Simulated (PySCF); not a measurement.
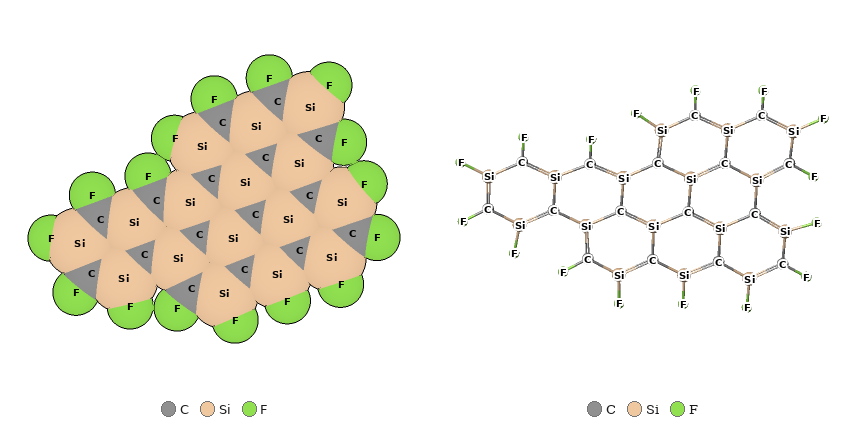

The same structure drawn twice, from different directions.

The computed structure is the end point of a GFN2-xTB optimisation. No frequency run is at hand to confirm it as a minimum.

Describe the molecule.

The molecule is C₁₆F₁₆Si₁₆. Its SMILES string is `Fc1[si](F)c(F)[si]2c(F)[si]3c4[si](F)c(F)[si]5c(F)[si](F)c(F)[si]6c7[si](F)c(F)[si](F)c8[si](F)c9[si](F)c(F)[si](c2[si]1F)c3[si]9c([si]87)[si]4c56`. Independent rings (smallest set): 9 of 6 members, 9 of them aromatic. Among its groups: C–F bond. The point group is Cs. All atoms lie on one plane.

The run behind this (48 atoms in its input) took 5 min (wall time) on 8 threads of Arm Neoverse V2, with a peak memory of 3.4 GiB. The host was shared with other jobs, which can slow a run.
